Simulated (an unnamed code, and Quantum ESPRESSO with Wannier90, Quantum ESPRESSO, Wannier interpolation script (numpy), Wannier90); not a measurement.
**1 ML V on Ir(111), fcc site, 1 substrate layers: Hall conductivities by two programs**

Aim: run one cell of 1 ML V on Ir(111), fcc site, 1 substrate layers through two programs and see how far the Hall conductivities agree.

Method: PBE, plane waves, spinors with spin–orbit coupling; Wannier interpolation, in the unnamed code, and Quantum ESPRESSO with Wannier90.

### Step 1. Starting point

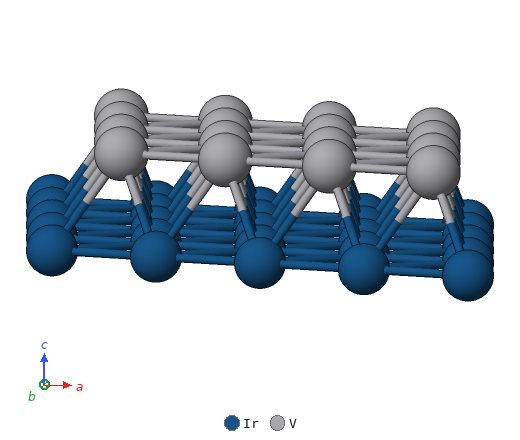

Start, viewed nearly edge on; iridium blue, vanadium grey. 4×4×1 cells are drawn. Some periodic images of atoms are drawn too.

The cell holds 2 atoms: 1 Ir and 1 V. Cell: a = 2.709 Å, b = 2.709 Å, c = 16.194 Å, α = 90.0°, β = 90.0°, γ = 120.0°. pseudomorphic film on the measured substrate lattice, hard-sphere layer spacings, unrelaxed, 14 A of vacuum. Vacuum lies along c.

As a file:

```cif
data_structure
_symmetry_space_group_name_H-M 'P 1'
_symmetry_Int_Tables_number 1
_cell_length_a 2.7091
_cell_length_b 2.7091
_cell_length_c 16.1941
_cell_angle_alpha 90.000
_cell_angle_beta 90.000
_cell_angle_gamma 120.000
_cell_volume 102.93
loop_
_atom_site_label
_atom_site_type_symbol
_atom_site_fract_x
_atom_site_fract_y
_atom_site_fract_z
_atom_site_occupancy
Ir1 Ir 0.00000 0.00000 0.43226 1
V2 V 0.66667 0.33333 0.56774 1
```

 

### Step 2. Self-consistent run, the unnamed code

Without spin–orbit coupling the anomalous Hall conductivity of a collinear magnet vanishes, so the run uses two-component states. It also sets the energy scale for the windows of the Wannier step. With the coupling on, the direction of the moments lowers the symmetry and decides which components may be finite. A path through the zone is solved too, as a test for the model.

Starting order: parallel moments, majority spin along (0.00, 0.00, 1.00).

The input, input.yaml:

```yaml
crystal:
  lattice:
    - [2.709068, 0.0, 0.0]
    - [-1.354534, 2.346121, 0.0]
    - [0.0, 0.0, 16.19412]
  atoms:
    - { symbol: Ir, position: [0.0, 0.0, 0.432256], spin: 1.0, spin_axis: [0.0, 0.0, 1.0] }
    - { symbol: V, position: [0.666667, 0.333333, 0.567744], spin: 1.5, spin_axis: [0.0, 0.0, 1.0] }
kpoints:
  mp_grid: { grid: [9, 9, 1] }
  band_path:
    path:
      - [0.0, 0.0, 0.0]
      - [0.5000000566, -7.55e-08, 0.0]
      - [0.3333333711, 0.3333332201, 0.0]
      - [0.0, 0.0, 0.0]
    npoints: 15
scf:
  occupations: { method: fermi_dirac, width: 0.05 }
  n_extra_bands: 24
  max_iter: 120
hamiltonian:
  xc: pbe
  pseudopotentials: { kind: nc_fr }
magnetization:
  noncollinear: true
  spin_orbit: true
basis:
  ecutwfc: 910.0
output:
  write_bands: true
  eigenvalues: true
checkpoint:
  write: ck
```

The run is started by

```bash
> dft run input.yaml --threads 2 --pin off --max-ram 6144MiB --backend cpu --events-out ev --progress --plain --runs-dir out
```

Numbers of over 12 decimals in the logs are rounded to 6 here.

What it wrote:

```text
[...]
k-point 0: bands = [... 26 lower, 1.3223, 1.7514, 1.9210, 1.9339, 2.2326, 2.3325, 2.5899, 2.7978, ... 20 higher]
  k-point 1: bands = [... 26 lower, 0.8684, 1.2073, 1.6595, 1.9182, 2.0916, 2.2047, 2.6210, 2.9186, ... 20 higher]
  k-point 2: bands = [... 26 lower, 1.1455, 1.2334, 1.6166, 1.8160, 1.9678, 2.1666, 2.5670, 2.9344, ... 20 higher]
  k-point 18: bands = [... 26 lower, 1.5144, 1.6065, 2.5020, 2.5609, 2.8665, 3.3192, 3.4762, 3.6560, ... 20 higher]
[key lines of the parts left out:]
SCF converged after 24 iterations
Magnetization: |M| = 1.1947 μB,  M = (+0.0000, +0.0000, +1.1947) μB
Free energy (F): -5145.904201 eV
Fermi energy:    2.459240 eV
```

It took 1.8 min on 2 threads of Arm Neoverse V2, shared host; peak memory 1.1 GiB.

Read from the output:

```
Fermi energy  : 2.459 eV
magnetization : 1.195 μB
```

The run ends ferromagnetic; some typed moments changed sign, turned or fell under 0.15 μB.

The cutoff lies under the one recommended for these potentials, to save time; total energies need not be converged at it.

### Step 3. Wannier functions

The dense sums are done on a tight-binding model made from this coarse mesh. The frozen window covers the Fermi energy, where the model has to be best; the outer window reaches high to give the trial orbitals states to project on.

Trial orbitals: Ir 6s, Ir 6p, Ir 5d, V 4s, V 4p and V 3d (36 spinor functions). The windows are counted from the Fermi energy of the run before: outer to 38.0 eV above it, frozen to 3.0 eV.

input.yaml, the sections that differ from step 2:

```yaml
kpoints:
  mp_grid: { grid: [9, 9, 1] }
checkpoint:
  read: ck
  post_process_only: true
output:
  wannier:
    kmesh: [6, 6, 1]
    projections:
      - { species: Ir, l: s, shell: 6 }
      - { species: Ir, l: p, shell: 6 }
      - { species: Ir, l: d, shell: 5 }
      - { species: V, l: s, shell: 4 }
      - { species: V, l: p, shell: 4 }
      - { species: V, l: d, shell: 3 }
    seedname: w
    disentanglement:
      window: [-5.98, 40.46]
      frozen_window: [-5.98, 5.46]
      conv_tol: 1.0e-07
      mix: 1.0
    minimise: true
    conv_tol: 1.0e-05
    max_iter: 1500
    write_tb: true
    ahc: { kmesh: [18, 18, 1], sigma_tolerance_s_per_cm: 50.0 }
# crystal, scf, hamiltonian, magnetization, basis: as in step 2
```

What it wrote:

```text
[...]
Ir: the file doesn't list 6p, so it is added from the neutral free atom
V: the file doesn't list 4p, so it is added from the neutral free atom
[...]
Crystal: 2 atoms, lattice volume = 102.927 Å³
Basis set: ecut = 910 eV, 6487 PW (Γ)
Bands: 54, of which v1, the nominal top of the filled ones, is band 30 counted from 1 (29 counted from 0)
Symmetry: 3 space group operations + 3 with time reversal
[...]
WARN: <dir> 146 periodic images of 146 elements of H(R) lie 4.88e-4 to 1.95e-3 Å beyond their element's nearest image, near the 9.77e-4 Å window within which an element is shared among its images; whether they share it moves the interpolated H(k) by 1.6e-2 eV (Frobenius norm, root mean square over the Brillouin zone); at the model's own mesh points H(k) does not change
[key lines of the parts left out:]
Magnetization: |M| = 1.1947 μB,  M = (+0.0000, -0.0000, +1.1947) μB
Free energy (F): -5145.904201 eV
Fermi energy:    2.459240 eV
```

Wall time 7.3 min (2 threads); peak memory 2.4 GiB; 15 min of CPU time.

Read from the output:

| Quantity | Value |
| --- | --- |
| gauge-invariant spread | 29.51 Å² |
| total spread | 34.13 Å² |
| line searches of the spread | 83 |
| subspace iterations | 367 |
| mean miss of frozen states between mesh points | 0.008142 eV |

### Step 4. Berry-phase sums

The Berry curvature peaks sharply where spin–orbit coupling splits states near the Fermi energy, so the sum is repeated on finer meshes, and a temperature smooths the occupation step.

A script picks the subspace from the projections, lowers the spread by a short descent, and takes spin and orbital operators from the orthonormalised projections. Pairs of states closer than 0.02 eV are damped in the spin and orbital sums (the key broadening serves the optics alone). Meshes are rounded to multiples of the Wannier mesh, and the results are averaged over the point group, which imposes its zeros and equalities. The tops of the windows are set anew from the energies on the Wannier mesh. The cell holds 16.2 Å along the normal, vacuum included. Logs give S/cm of that cell; tables and results give the sheet's conductance, and components with a current or field along the normal have no meaning. The axis is that of the majority spin, which the programs print as a positive magnetization.

The input, berry.in:

```
seed = w
model = projections
fermi_energy = 2.45924
temperature = 100
threads = 2
electrons = 14
moments = -0.000 -0.000 -0.066  0.000 0.000 0.899
meshes = 54 54 1  114 114 1  168 168 1
reduce_mesh = true
outer_window = -5.98 40.43
frozen_window = -5.98 5.46
subspace_iterations = 15
spread_steps = 150
start = atomic
broadening = 0.2
plane = -0.5 -0.5 -0.0  1 0 0  0 1 0
plane_points = 61
node_window = 0.2
node_mesh = 14
tight_binding_limit = true
bands_file = bands.tsv
path = 0 0 0  0.50000006 -7.55e-08 0  0.33333337 0.33333322 0  0 0 0
check_window = 1.5
```

The run is started by

```bash
> python berry.py berry.in
```

What it wrote:

```text
Wannier interpolation of Berry-phase quantities

 bands 163, functions 36, k-points 36 (6 6 1), neighbours 8
 states in the outer window: 121 to 146; frozen: 20 to 26
 subspace: Omega_I = 30.9522 A^2 after 15 iterations; least singular value of the projections 5.98e-02; spread descent 150 steps; share on the trial orbitals 0.9622
 total spread 39.8203 A^2
   n      centre (A)                     spread (A^2)
   1   -0.0173   -0.0367    7.1384     0.8824
   2   -0.0724    0.5936    7.3485     1.2253
   3   -0.1680   -0.2881    6.0295     1.2772
   4   -0.1729    0.3382    6.1259     1.2949
   5    0.4117    0.0285    6.5596     1.2374
   6    0.4311    0.0329    6.5438     1.2469
[...]
sums are averaged over 6 operations of the point group (3 with time reversal)
 Fermi level of the model for 14 electrons at 100 K: 2.4459 eV (-13 meV from the typed one)

 bands on the path within 1.5 eV of the Fermi level: miss against the run's own, r.m.s. 5.2 meV, largest 28 meV (866 levels)
 model ready after 15 s

 anomalous Hall conductivity at the Fermi level (S/cm)
   mesh            T = 0: yz          zx          xy    |  T: yz          zx          xy       seconds   points summed
   54   54    1          0.0         0.0      -393.7  |         0.0         0.0      -279.8       3.5      2916
  114  114    1          0.0         0.0      -532.9  |         0.0         0.0      -314.0       3.0      2520
  168  168    1          0.0         0.0       -13.3  |         0.0         0.0       -23.0       6.1      5220
 mesh 54 54 1: spin Hall z:xy x:yz y:zx    -106.8      10.0     -28.4; orbital    1660.1      17.9     710.5; Nernst   0.000   0.000   0.521
 mesh 114 114 1: spin Hall z:xy x:yz y:zx    -111.9      20.6     -10.2; orbital    1698.2      18.3     513.7; Nernst   0.000   0.000  -1.326
 mesh 168 168 1: spin Hall z:xy x:yz y:zx     -69.8      21.5       3.1; orbital    1737.0      19.2     333.9; Nernst   0.000   0.000   0.534
 without the off-diagonal position elements, mesh 114 114 1, at T:         0.0         0.0      -317.0
 largest part removed by the averaging on the shifted mesh 54 54 1 (noise of model and mesh): ahc 58, shc 446, ohc 425

 at the Fermi level, T = 100 K: states below 14.000, density of states 2.146 /eV a cell
 anomalous Nernst conductivity yz zx xy (A/(m K)):     0.000     0.000     0.534
 plasma energies xx yy zz (eV):    3.019    3.019    0.000
 spin moment of the model (muB):    0.000    0.000    1.220
 orbital moment about the atoms (muB):   0.0000   0.0000  -0.0422
 spin Hall conductivity ((hbar/e) S/cm); rows current, columns field
   x       212.4        0.0        0.0
             0.0     -212.4       21.5
             0.0       -3.1        0.0
   y         0.0     -212.4      -21.5
          -212.4        0.0        0.0
             3.1        0.0        0.0
   z         0.0      -69.8        0.0
            69.8        0.0        0.0
             0.0        0.0        0.0
 orbital (atom-centred) Hall conductivity ((hbar/e) S/cm); rows current, columns field
   x       232.2        0.0        0.0
             0.0     -232.2       19.2
             0.0     -333.9        0.0
   y         0.0     -232.2      -19.2
          -232.2        0.0        0.0
           333.9        0.0        0.0
   z         0.0     1737.0        0.0
         -1737.0        0.0        0.0
             0.0        0.0        0.0
 Berry curvature dipole D_ab:   0.0000  -0.1987   0.0000   0.1987   0.0000   0.0000   0.0000   0.0000   0.0000

[...]
curvature map on 61 x 61 points: largest |Omega| x y z (A^2)       94.0      109.3     1071.3

 touching points of neighbouring bands within 0.2 eV: 0 found (0 s; the search isn't exhaustive)
    k (fractional)              lower band  E-EF (eV)  Chern number

 done after 33 s
```

Elapsed: 33 s, on 2 threads; peak memory 0.61 GiB; 49 s of CPU time.

The model follows the run's bands within 1.5 eV of the Fermi energy to 5.2 meV r.m.s. and 28 meV at worst, inside the 50 and 400 meV that were set as limits.

On the meshes from coarse to fine the Hall conductance at 100 K reads -1.170, -1.312 and -0.096 e²/h. The value is small, and the last step changes it by about 1.

On the meshes from coarse to fine the spin Hall component z:xy at 100 K reads -0.446, -0.468 and -0.292 (hbar/e) e²/h. The last step changes it by about 60 %, so the sum is not converged.

T = 100 K, mesh [168, 168, 1]. Table of anomalous Hall conductivity, xy by shift of the Fermi energy, zero at the neutral filling:

```tsv
shift of the Fermi energy (eV)	anomalous Hall conductivity, xy (e²/h)
-1.4	-2.01
-1.2	1.88
-1.0	-0.386
-0.8	0.67
-0.6	0.206
-0.4	2.71
-0.2	1.68
0.0	-0.0960
0.2	0.087
0.4	-0.247
0.6	-1.23
0.8	-0.414
1.0	-1.25
1.2	-2.87
1.4	-2.14
```

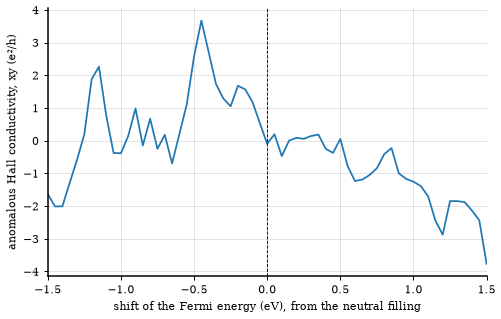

Anomalous Hall conductivity, xy, plotted against shift of the Fermi energy.

T = 100 K, mesh [168, 168, 1]. Table of spin Hall conductivity, z:xy by shift of the Fermi energy, zero at the neutral filling:

```tsv
shift of the Fermi energy (eV)	spin Hall conductivity, z:xy ((hbar/e) e²/h)
-1.4	0.00800
-1.2	-0.304
-1.0	-0.403
-0.8	0.533
-0.6	0.382
-0.4	0.07
-0.2	0.338
0.0	-0.292
0.2	-0.772
0.4	-0.577
0.6	0.257
0.8	0.238
1.0	0.329
1.2	1.44
1.4	0.233
```

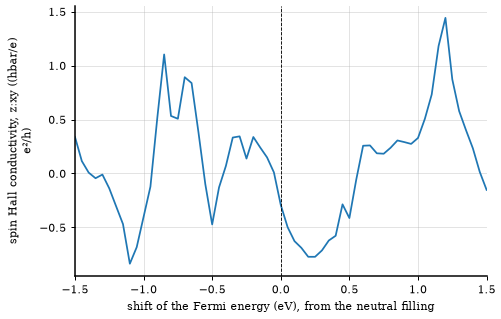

Spin Hall conductivity, z:xy, plotted against shift of the Fermi energy.

### Step 5. The state with spin–orbit coupling, Quantum ESPRESSO

The second program starts from the same cell and the same pattern of moments (typed as fractions of the valence charge, somewhat larger).

Starting order: parallel moments, majority spin along (0.00, 0.00, 1.00).

The input, scf.in:

```
&control
  calculation = 'scf', prefix = 'w', outdir = './tmp', pseudo_dir = './pseudo'
/
&system
  ibrav = 0, nat = 2, ntyp = 2
  ecutwfc = 71
  occupations = 'smearing', smearing = 'fd', degauss = 0.003675
  nbnd = 55
  noncolin = .true., lspinorb = .true.
  starting_magnetization(1) = 0.088, angle1(1) = 0.0000, angle2(1) = 0.0000
  starting_magnetization(2) = 0.173, angle1(2) = 0.0000, angle2(2) = 0.0000
/
&electrons
  conv_thr = 1e-09, mixing_beta = 0.7, mixing_mode = 'plain', electron_maxstep = 100
/
CELL_PARAMETERS angstrom
 2.70906800 0.00000000 0.00000000
 -1.35453400 2.34612100 0.00000000
 0.00000000 0.00000000 16.19412000
ATOMIC_SPECIES
 Ir 1.0 Ir.upf
 V 1.0 V.upf
ATOMIC_POSITIONS crystal
 Ir 0.00000000 0.00000000 0.43225600
 V 0.66666700 0.33333300 0.56774400
K_POINTS automatic
 12 12 1 0 0 0
```

The run is started by

```bash
> OMP_NUM_THREADS=1 mpirun -n 2 pw.x -nk 2 -in scf.in > scf.out
```

What it wrote:

```text
[excerpt: banner, timings and solver notes left out]
Program PWSCF v.7.5 starts
     bravais-lattice index     =            0
     lattice parameter (alat)  =       5.1194  a.u.
     unit-cell volume          =     694.5832 (a.u.)^3
     number of atoms/cell      =            2
     number of atomic types    =            2
     number of electrons       =        30.00
     number of Kohn-Sham states=           55
[...]
Called by *egterg:
     Called by h_psi:
     General routines
     Parallel routines
=------------------------------------------------------------------------------=
   JOB DONE.
=------------------------------------------------------------------------------=
=------------------------------------------------------------------------------=
   JOB DONE.
=------------------------------------------------------------------------------=
[key lines of the parts left out:]
total magnetization       =     0.00    -0.00     1.16 Bohr mag/cell
!    total energy              =    -378.21905198 Ry
the Fermi energy is     2.4288 ev
convergence has been achieved in  23 iterations
```

Numbers from this step:

```
Fermi energy           : 2.429 eV
magnetization          : 0, 0, 1.16 μB
absolute magnetization : 1.35 μB
```

The run ends ferromagnetic; some typed moments changed sign, turned or fell under 0.15 μB.

### Step 6. Non-self-consistent run

This interface needs every point of a uniform mesh, without symmetry, and many empty states for the outer window.

The input, nscf.in:

```
&control
  calculation = 'nscf', prefix = 'w', outdir = './tmp', pseudo_dir = './pseudo', verbosity = 'low'
/
&system
  ibrav = 0, nat = 2, ntyp = 2
  ecutwfc = 71
  occupations = 'smearing', smearing = 'fd', degauss = 0.003675
  nbnd = 176
  noncolin = .true., lspinorb = .true.
  starting_magnetization(1) = 0.088, angle1(1) = 0.0000, angle2(1) = 0.0000
  starting_magnetization(2) = 0.173, angle1(2) = 0.0000, angle2(2) = 0.0000
  nosym = .true., noinv = .true.
/
&electrons
  conv_thr = 1e-09, mixing_beta = 0.7, mixing_mode = 'plain', electron_maxstep = 100, diago_full_acc = .true.
/
CELL_PARAMETERS angstrom
 2.70906800 0.00000000 0.00000000
 -1.35453400 2.34612100 0.00000000
 0.00000000 0.00000000 16.19412000
ATOMIC_SPECIES
 Ir 1.0 Ir.upf
 V 1.0 V.upf
ATOMIC_POSITIONS crystal
 Ir 0.00000000 0.00000000 0.43225600
 V 0.66666700 0.33333300 0.56774400
K_POINTS crystal
36
 0.0000000000 0.0000000000 0.0000000000 0.02777778
 0.0000000000 0.1666666667 0.0000000000 0.02777778
 0.0000000000 0.3333333333 0.0000000000 0.02777778
 ... (the rest of the uniform mesh)
```

The run is started by

```bash
> OMP_NUM_THREADS=1 mpirun -n 2 pw.x -nk 2 -in nscf.in > nscf.out
```

What it wrote:

```text
[excerpt: banner, timings and solver notes left out]
[banner, memory and clock lines left out]
     bravais-lattice index     =            0
     lattice parameter (alat)  =       5.1194  a.u.
     unit-cell volume          =     694.5832 (a.u.)^3
     number of atoms/cell      =            2
     number of atomic types    =            2
     number of electrons       =        30.00
     number of Kohn-Sham states=          176
     kinetic-energy cutoff     =      71.0000  Ry
     charge density cutoff     =     284.0000  Ry
[...]
37.8429  38.0864  38.4444  38.5293  38.6628  38.7580  38.9654  39.1780
    39.2471  39.4347  40.0332  40.3456  40.4130  40.5015  40.7180  40.7804
    41.2300  41.4732  41.7122  41.7836  41.9951  42.1695  42.4667  42.6611
    42.9475  43.3064  43.5049  43.7742  43.9825  44.3049  44.3764  44.5935
    44.8382  45.2042  45.2871  45.5327  45.6427  45.9798  46.2185  46.4995
     the Fermi energy is     2.5169 ev
     (compare with:     2.4288 eV, computed in scf)
     XML data file, pseudopotentials, collected wavefunctions
```

### Step 7. Overlaps, projections and spin matrices

Overlaps between neighbouring points give spreads and the position operator; the spin matrices serve the spin current.

The input, pw2wan.in:

```
&inputpp
  outdir = './tmp', prefix = 'w', seedname = 'w'
  write_mmn = .true., write_amn = .true., write_spn = .true., spn_formatted = .true.
/
```

The run is started by

```bash
> OMP_NUM_THREADS=1 mpirun -n 2 pw2wannier90.x -in pw2wan.in > pw2wannier90.out
```

What it wrote:

```text
[excerpt: banner, timings and solver notes left out]
[banner, memory and clock lines left out]
     Reading nscf_save data
     ./tmp/w.save/
     IMPORTANT: XC functional enforced from input :
     Exchange-correlation= PBE
                           (   1   4   3   4   0   0   0)
     Any further DFT definition will be discarded
     Please, verify this is what you really want
     Reading collected, re-writing distributed wavefunctions
      Spin CASE ( non-collinear )
  Wannier mode is: standalone
  -----------------
  *** Reading nnkp
  -----------------
[...]
0.000000    0.000000    2.583940  1  1  1    1.000000
[... cut ...]
  *** Compute  A projections
  Number of local k points =       36
  AMN calculated
  ---------------
  *** Compute  M
  ---------------
  Number of local k points =       36
  MMN calculated
  ------------------
  *** Compute  Spin
  ------------------
  Number of local k points =       36
  SPIN calculated
  *** Orbital terms are not computed
  *** SHC terms are not computed
  ----------------
  *** Write bands
  ----------------
  *** Plot info is not printed
  *** Parity info is not printed
  ------------
  *** Stop pp
  ------------
     Internal routines:
     Internal routines:
```

(Part 1 of 2 ends here.)

[Logs and program files are shortened in this print: banners, set-up blocks, solver, clock and traceback lines can be left out without a mark of their own.]

[Logs are printed without paths, hosts, clocks, repeated set-up lines and the standing remarks that a program may print on its own settings, such as how far it seeks lower states.]

[Hosts, paths, dates, database ids (printed as entryN), source tags and the programs' standing remarks are cut or masked in the printed files.]

[Where a cell is said to come from a database of computed structures, the database is the Materials Project.]

[Lattice constants of own cells that a recipe calls measured were typed without a cited source.]
